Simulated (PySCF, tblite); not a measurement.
# C3H8GeO2Si: geometry, infrared bands and NMR shifts

Aim: predict the infrared bands and NMR shifts of C3H8GeO2Si (`C#C[Si@H](O)C[O][GeH3]`).

The runs use tblite 0.8.0 and PySCF 2.14.0, with density-fitted response routines of our own; the level of theory stands in each step. All values are computed, except where a source is named. Atoms count from 0, in the outputs and in this text.

**1. The molecule as given**

15 atoms, charge 0, multiplicity 1; geometry from: force field or distance geometry start.

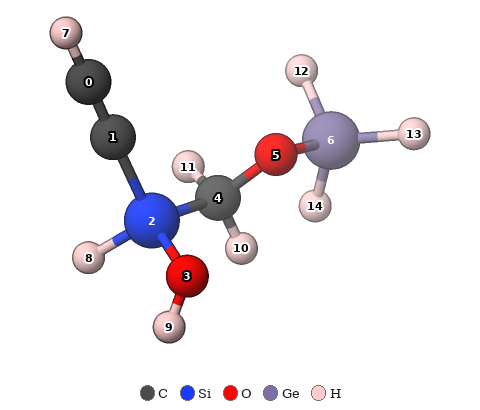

The starting geometry (carbon dark grey, silicon blue, oxygen red, germanium purple, hydrogen pink), atoms numbered; sticks join atoms by distance.

**2. Optimising the geometry with GFN2-xTB**

What the job is given:

```
{"job": {"kind": "relax", "xc": "GFN2-xTB", "basis": "xTB"}, "charge": 0, "multiplicity": 1}
C     -2.189700     2.676800    -0.448100
C     -1.931500     1.501900    -0.420700
Si    -1.496100    -0.287500    -0.380000
O     -2.196000    -1.010900     0.994900
C      0.318900    -0.551700    -0.504900
O      1.046900     0.081300     0.484200
Ge     2.759900    -0.327900     0.128900
H     -2.421200     3.718800    -0.490000
H     -2.104800    -0.860800    -1.604800
H     -2.639600    -1.852900     0.697700
H      0.559100    -1.624800    -0.455500
H      0.654300    -0.137100    -1.473400
H      3.293300     0.764900    -0.817500
H      3.608400    -0.434200     1.420700
H      2.733700    -1.647900    -0.659200
```

Command:

```sh
> OMP_NUM_THREADS=1 python probes_run.py task.json out
```

This one command runs all jobs of the session in turn.

The log of the run:

```text
step      E/eV     max force
  0    -604.97296    2.465
  1    -605.17826    1.011
  2    -605.23782    1.248
  3    -605.24672    2.400
  4    -605.29777    0.558
  5    -605.32419    0.615
  6    -605.34351    0.642
  7    -605.35808    0.339
  8    -605.37305    0.389
  9    -605.38981    0.447
 10    -605.40507    0.503
 11    -605.41693    0.297
 12    -605.42662    0.254
 13    -605.43713    0.316
 14    -605.45142    0.459
 15    -605.46976    0.500
 16    -605.48753    0.319
 17    -605.49936    0.248
 18    -605.50672    0.245
 19    -605.51392    0.235
 20    -605.52328    0.237
 21    -605.53411    0.310
 22    -605.54421    0.297
 23    -605.55196    0.233
 24    -605.55849    0.160
 25    -605.56472    0.174
 26    -605.57040    0.207
 27    -605.57500    0.215
 28    -605.57828    0.291
 29    -605.58210    0.197
 30    -605.58761    0.155
 31    -605.59420    0.173
 32    -605.59752    0.161
 33    -605.60141    0.125
 34    -605.60538    0.162
 35    -605.61168    0.200
 36    -605.61941    0.199
 37    -605.62735    0.236
 38    -605.63442    0.214
 39    -605.64026    0.225
 40    -605.64034    0.444
 41    -605.64527    0.132
 42    -605.64684    0.109
 43    -605.64972    0.091
 44    -605.65231    0.120
 45    -605.65499    0.167
 46    -605.65720    0.160
 47    -605.65891    0.138
 48    -605.66026    0.111
 49    -605.66222    0.117
 50    -605.66540    0.175
 51    -605.66981    0.262
 52    -605.67668    0.333
 53    -605.67764    0.822
 54    -605.69131    0.428
 55    -605.69570    0.159
 56    -605.69814    0.404
 57    -605.70049    0.230
 58    -605.70386    0.186
 59    -605.70892    0.214
 60    -605.71327    0.154
 61    -605.71157    0.755
 62    -605.72007    0.204
 63    -605.72260    0.180
 64    -605.72884    0.481
 65    -605.73160    0.134
 66    -605.73343    0.109
 67    -605.73674    0.185
 68    -605.73791    0.106
 69    -605.74017    0.085
 70    -605.74128    0.081
 71    -605.74197    0.073
 72    -605.74296    0.070
 73    -605.74469    0.094
 74    -605.74563    0.073
 75    -605.74638    0.048
 76    -605.74694    0.072
 77    -605.74747    0.078
 78    -605.74814    0.076
 79    -605.74903    0.088
 80    -605.74987    0.066
 81    -605.75036    0.075
 82    -605.75061    0.063
 83    -605.75083    0.048
 84    -605.75120    0.060
 85    -605.75216    0.100
 86    -605.75325    0.068
 87    -605.75374    0.060
 88    -605.75399    0.041
 89    -605.75418    0.035
 90    -605.75433    0.037
 91    -605.75453    0.042
 92    -605.75476    0.043
 93    -605.75496    0.027
 94    -605.75505    0.020
 95    -605.75509    0.013
 96    -605.75512    0.012
 97    -605.75515    0.015
 98    -605.75520    0.017
 99    -605.75524    0.015
100    -605.75526    0.009
```

Step by step: (not every step is listed)

| step | energy from step 0 (eV) | largest force (eV/Å) |
| --- | --- | --- |
| 0 | 0.0000 | 2.4651 |
| 1 | -0.2053 | 1.0112 |
| 2 | -0.2649 | 1.2484 |
| 3 | -0.2738 | 2.3999 |
| 4 | -0.3248 | 0.5576 |
| 5 | -0.3512 | 0.6154 |
| 6 | -0.3706 | 0.6416 |
| 7 | -0.3851 | 0.3385 |
| 8 | -0.4001 | 0.3889 |
| 16 | -0.5146 | 0.3185 |
| 24 | -0.5855 | 0.1597 |
| 32 | -0.6246 | 0.1605 |
| 40 | -0.6674 | 0.4444 |
| 48 | -0.6873 | 0.1111 |
| 56 | -0.7252 | 0.4040 |
| 64 | -0.7559 | 0.4813 |
| 72 | -0.7700 | 0.0701 |
| 80 | -0.7769 | 0.0656 |
| 88 | -0.7810 | 0.0409 |
| 95 | -0.7821 | 0.0128 |
| 96 | -0.7822 | 0.0121 |
| 97 | -0.7822 | 0.0152 |
| 98 | -0.7822 | 0.0172 |
| 99 | -0.7823 | 0.0151 |
| 100 | -0.7823 | 0.0092 |

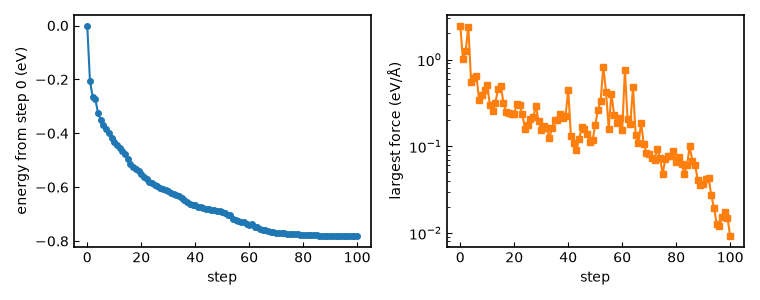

Energy and force, step by step.

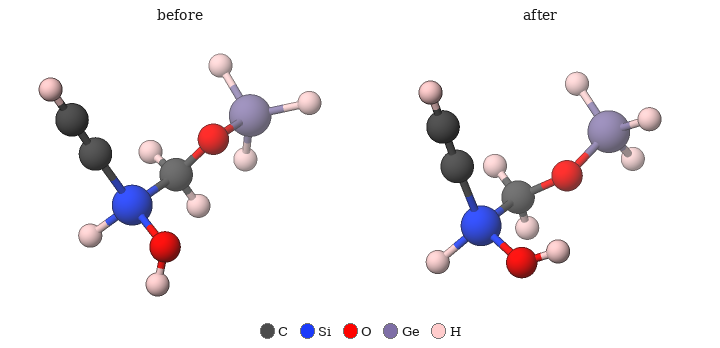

The geometry before (left) and after (right).

Close pairs (by a distance rule), those that changed most:

```
   bond  before (Å)  after (Å)  change (Å)
 Si2–O3       1.704      1.621      -0.083
 Si2–C4       1.838      1.911      +0.073
Ge6–H13       1.549      1.489      -0.060
  C4–O5       1.382      1.433      +0.051
 O5–Ge6       1.797      1.746      -0.051
  O3–H9       0.997      0.955      -0.042
Ge6–H12       1.541      1.503      -0.037
Ge6–H14       1.538      1.507      -0.031
```

The final coordinates are the input of the step that follows.

**3. Vibrational analysis with GFN2-xTB**

What the job is given:

```
{"job": {"kind": "ir", "xc": "GFN2-xTB", "basis": "xTB"}, "charge": 0, "multiplicity": 1}
C     -1.852521     2.646685    -0.310906
C     -1.819413     1.450509    -0.428273
Si    -1.693267    -0.393366    -0.601086
O     -2.091836    -1.162635     0.769489
C      0.139713    -0.737299    -1.019865
O      0.849430    -0.496804     0.201656
Ge     2.580486    -0.292755     0.300682
H     -1.889932     3.693289    -0.205585
H     -2.609901    -0.930894    -1.598490
H     -1.470611    -1.194468     1.494400
H      0.306745    -1.768616    -1.344778
H      0.510598    -0.087483    -1.816977
H      3.010403     0.805439    -0.631815
H      2.739023     0.045095     1.742589
H      3.286668    -1.568705    -0.078609
```

The log of the run:

```text
mode    cm-1     km/mol
  1      21.6      0.07
  2      46.3      2.08
  3      79.5      0.77
  4     110.1      0.18
  5     143.5      0.43
  6     150.8      1.34
  7     177.1      0.95
  8     227.4      7.78
  9     293.3     86.32
 10     304.7     45.06
 11     340.6     42.42
 12     520.7    187.22
 13     561.5     96.48
 14     605.0    128.99
 15     620.5     27.89
 16     624.6    118.20
 17     649.7     44.92
 18     680.7     39.04
 19     686.4     40.16
 20     741.8    203.86
 21     750.2    221.92
 22     781.9     29.50
 23     794.8    239.29
 24     817.8    352.19
 25     837.8    124.48
 26     920.7    227.26
 27    1019.2     79.58
 28    1200.0     25.66
 29    1283.7      5.43
 30    1481.2      2.86
 31    1915.3    135.94
 32    1976.3    514.64
 33    2084.7    407.38
 34    2208.8     40.66
 35    2299.2    319.29
 36    2900.4     75.22
 37    2925.9     40.01
 38    3352.8      1.22
 39    3644.8     28.41
```

The strongest bands and the atoms that carry them (share of the mass-weighted mode):

| cm⁻¹ | km/mol | atoms |
| --- | --- | --- |
| 742 | 203.9 | C4 27 %, Si2 19 %, H12 14 % |
| 750 | 221.9 | H13 32 %, H12 19 %, H14 13 % |
| 795 | 239.3 | H10 21 %, H13 19 %, C4 15 %, H11 14 % |
| 818 | 352.2 | H9 68 %, O3 10 % |
| 921 | 227.3 | O3 48 %, Si2 42 % |
| 1976 | 514.6 | H12 65 %, H14 32 % |
| 2085 | 407.4 | H13 91 % |
| 2299 | 319.3 | H8 97 % |

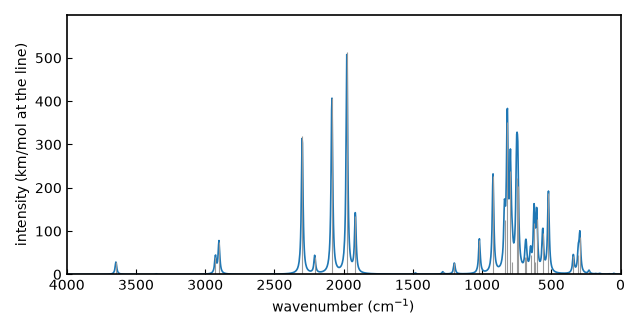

The infrared spectrum from these modes, unscaled. Lines are broadened to a width of 14 cm⁻¹ (Lorentzian).

**4. Nuclear shieldings: PBE0/pcSseg-1**

Settings changed since step 3:

```diff
@@ -1,2 +1,2 @@
-{"job": {"kind": "ir", "xc": "GFN2-xTB", "basis": "xTB"}, "charge": 0, "multiplicity": 1}
+{"job": {"kind": "nmr", "xc": "PBE0", "basis": "pcSseg-1"}, "charge": 0, "multiplicity": 1}
 C     -1.852521     2.646685    -0.310906
```

Method: GIAO PBE0/pcSseg-1 NMR shielding, non-relativistic, gas phase.

The log of the run:

```text
coarse grid: 59504 points
cycle   1  E = -2634.8847373045  dE =  1.323e-01  |g| = 1.292e+00  |ddm| = 3.693e+00
cycle   2  E = -2634.5464453499  dE =  3.383e-01  |g| = 1.837e+00  |ddm| = 2.145e+00
cycle   3  E = -2635.0851957403  dE = -5.388e-01  |g| = 2.980e-01  |ddm| = 1.577e+00
cycle   4  E = -2635.1002063914  dE = -1.501e-02  |g| = 9.184e-02  |ddm| = 2.491e-01
cycle   5  E = -2635.1011146583  dE = -9.083e-04  |g| = 4.703e-02  |ddm| = 8.301e-02
cycle   6  E = -2635.1016023904  dE = -4.877e-04  |g| = 1.149e-02  |ddm| = 3.522e-02
cycle   7  E = -2635.1016284623  dE = -2.607e-05  |g| = 4.153e-03  |ddm| = 9.618e-03
cycle   8  E = -2635.1016319684  dE = -3.506e-06  |g| = 7.845e-04  |ddm| = 3.308e-03
final grid: 123984 points
cycle   9  E = -2635.1016109799  dE =  1.166e-07  |g| = 1.161e-03  |ddm| = 1.635e-03
cycle  10  E = -2635.1016103915  dE =  5.884e-07  |g| = 2.018e-03  |ddm| = 2.016e-03
cycle  11  E = -2635.1016112054  dE = -8.139e-07  |g| = 3.059e-04  |ddm| = 1.354e-03
cycle  12  E = -2635.1016112259  dE = -2.059e-08  |g| = 3.574e-05  |ddm| = 2.025e-04
cycle  13  E = -2635.1016112262  dE = -2.465e-10  |g| = 8.734e-06  |ddm| = 2.987e-05
converged SCF energy = -2635.1016112262

GIAO shielding tensors (ppm)
atom      isotropic    diamagn.    paramagn.     s11        s22        s33       span
  0 C       87.241     260.983    -173.742      1.133      9.411    251.179    250.046
  1 C       95.669     261.632    -165.963     -3.875      2.541    288.340    292.215
  2 Si     390.308     878.649    -488.341    356.632    378.610    435.683     79.052
  3 O      316.581     388.151     -71.570    293.636    310.137    345.970     52.334
  4 C      121.856     251.561    -129.706     93.245    102.140    170.181     76.936
  5 O      365.868     406.406     -40.538    324.667    380.593    392.343     67.676
  6 Ge    1388.315    2757.304   -1368.989   1245.210   1276.473   1643.262    398.052
  7 H       29.901      33.387      -3.486     24.582     25.184     39.937     15.355
  8 H       26.939      26.878       0.061     23.458     24.860     32.499      9.041
  9 H       29.351      33.035      -3.684     20.293     26.268     41.494     21.201
 10 H       27.932      30.819      -2.887     23.333     26.543     33.921     10.588
 11 H       28.385      32.428      -4.043     24.712     27.092     33.352      8.640
 12 H       26.904      29.889      -2.986     20.347     23.019     37.346     16.999
 13 H       26.987      30.148      -3.161     19.783     23.045     38.133     18.351
 14 H       26.840      29.059      -2.219     20.223     22.377     37.920     17.697
```

It took 34 s on 1 thread of Arm Neoverse V1, shared host; peak memory 0.99 GiB.

Shifts follow as δ = σ(reference) − σ, with reference shieldings (ppm) from runs at the same level and on the same kind of geometry: 1H TMS 31.72, 13C TMS 186.9, 29Si TMS 349.2, 17O H2O 336.1, 73Ge GeMe4 1331. The references are single molecules in the gas phase, so shifts against H2O, NH3, PH3, H3PO4 or CFCl3 are not on the usual liquid scales and can be off by tens of ppm. Atoms listed in one row are averaged.

```
        atoms                                environment  σ (ppm)  δ (ppm)
           C0                     terminal alkyne carbon     87.2     99.7
           C1                              alkyne carbon     95.7     91.3
           C4                 sp3 CH2 bonded to O and Si    121.9     65.1
H12, H13, H14        hydrogen on a germanium bonded to O    26.91     4.81
           H8     hydrogen on a silicon bonded to 2 C, O    26.94     4.78
          H10  hydrogen on an sp3 CH2 bonded to O and Si    27.93     3.78
          H11  hydrogen on an sp3 CH2 bonded to O and Si    28.39     3.33
           H9         hydrogen on an oxygen bonded to Si    29.35     2.37
           H7       hydrogen on a terminal alkyne carbon    29.90     1.82
          Si2                silicon bonded to 2 C, O, H    390.3    -41.2
           O3                     oxygen bonded to Si, H    316.6     19.5
           O5                     oxygen bonded to C, Ge    365.9    -29.8
          Ge6                 germanium bonded to O, 3 H     1388      -57
```

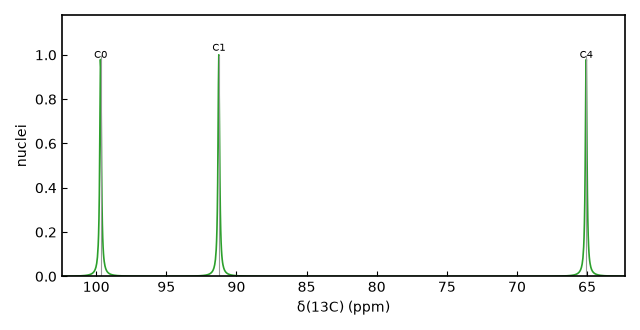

13C lines at the computed shifts, without couplings. Lines are broadened to a width of 0.14 ppm (Lorentzian).

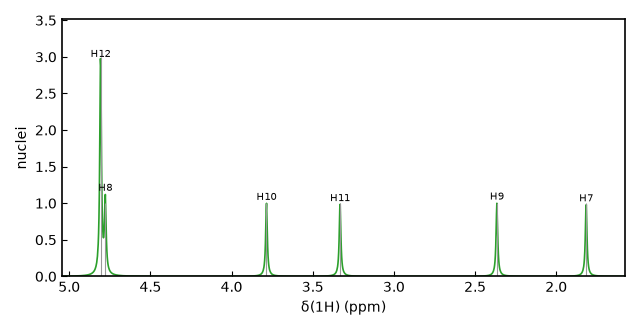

1H lines at the computed shifts, without couplings. Lines are broadened to a width of 0.01 ppm (Lorentzian).

The run also stored atomic charges by several schemes (e):

```csv
atoms,Mulliken,IAO,Hirshfeld,ESP fit
C0,-0.19,-0.19,-0.09,-0.28
C1,-0.20,-0.35,-0.16,-0.25
Si2,1.04,1.18,0.44,0.79
O3,-0.55,-0.78,-0.30,-0.65
C4,-0.24,-0.36,-0.10,-0.50
O5,-0.76,-0.63,-0.24,-0.28
Ge6,0.55,0.75,0.39,0.44
```

IAO charges:

C0 -0.19; C1 -0.35; Si2 1.18; O3 -0.78; C4 -0.36; O5 -0.63; Ge6 0.75; H7 0.20; H8 -0.14; H9 0.37; H10 0.13; H11 0.13; H12 -0.11; H13 -0.09; H14 -0.12

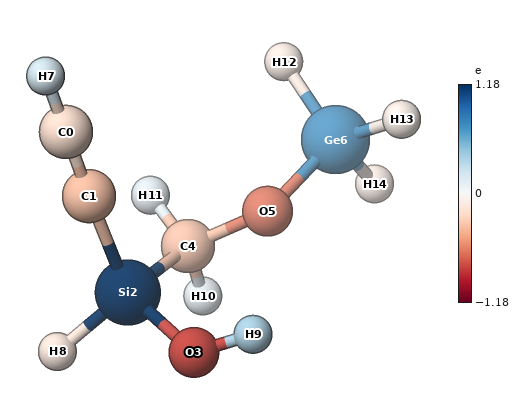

IAO charges, as colours on the atoms.

Mayer bond orders: C0–C1 2.56, C1–Si2 0.88, Si2–O3 1.08, Si2–C4 0.84, C4–O5 0.85, O5–Ge6 0.81.

**5. What came out**

| quantity | value |
| --- | --- |
| strongest single infrared mode (GFN2-xTB) | 1976 cm⁻¹, 515 km/mol |
| zero-point energy (GFN2-xTB) | 58.3 kcal/mol |
| 13C shifts against TMS (PBE0/pcSseg-1) | 99.7, 91.3, 65.1 ppm |
| 1H shifts against TMS (PBE0/pcSseg-1, means over atoms taken as alike) | 4.81, 4.78, 3.78, 3.33, 2.37, 1.82 ppm |
| 29Si shifts against TMS (PBE0/pcSseg-1) | -41.2 ppm |
| 17O shifts against H2O (PBE0/pcSseg-1) | 19.5, -29.8 ppm |
| 73Ge shifts against GeMe4 (PBE0/pcSseg-1) | -57 ppm |

What this shows: The optimisation took 100 steps and gained 0.782 eV; among the close pairs (by a distance rule), Si2–O3 changed most, from 1.704 to 1.621 Å. All 39 modes are real, so the xTB geometry is a minimum. The strongest single mode, at 1976 cm⁻¹, moves mainly H12. GFN2-xTB is a fitted tight-binding method: band positions and strengths are rough. Its intensities can rank the bands wrongly. At PBE0/pcSseg-1: The widest tensor belongs to Ge6: span 398 ppm, with a paramagnetic part of -1369 ppm. Spin-orbit coupling is left out, which matters for shieldings and couplings at and beside the heavy atoms.
